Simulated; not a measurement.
# The band structure of 1T-ZrS₂ monolayer in an electric field

1T-ZrS₂ monolayer, a = 3.648 Å in the plane. Calculated with the PBE functional (a plane-wave cutoff of 420 eV and 18 × 18 × 1 k-points). The field stands at right angles to the layer. Each panel has its zero at its own valence-band top.

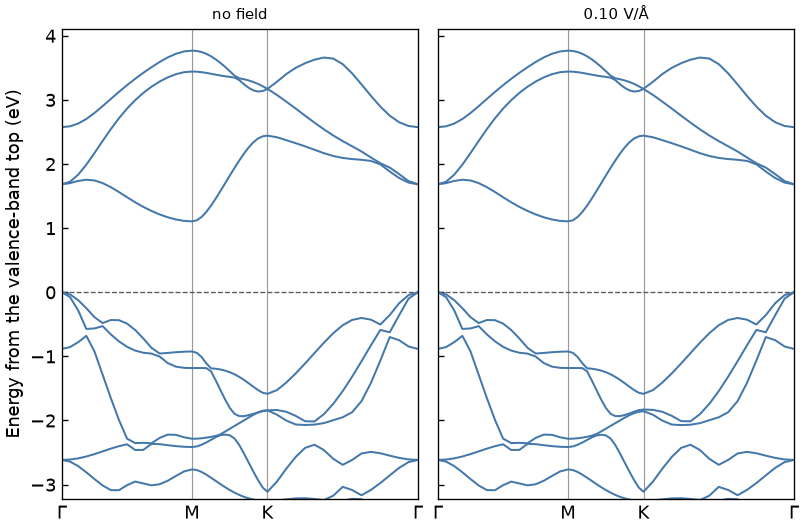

| field | gap on the path (eV) | smallest vertical gap (eV) | valence top | conduction bottom |
| --- | --- | --- | --- | --- |
| no field | 1.10 | 1.68 | Γ | M |
| 0.10 V/Å | 1.10 | 1.68 | Γ | M |

The gap on this path changes by less than 0.01 eV. PBE as a rule gives too small a gap, so the measured one is probably larger.

Measured cost of the runs behind these results (PBE-D3(BJ), ZrS2, 3 atoms, k-mesh 18×18×1, cutoff 420 eV), all on 2 threads of Arm Neoverse V2, shared host:

| run | wall time |
| --- | --- |
| SCF, bands and DOS | 9.7 s |
| SCF and bands | 11 s |
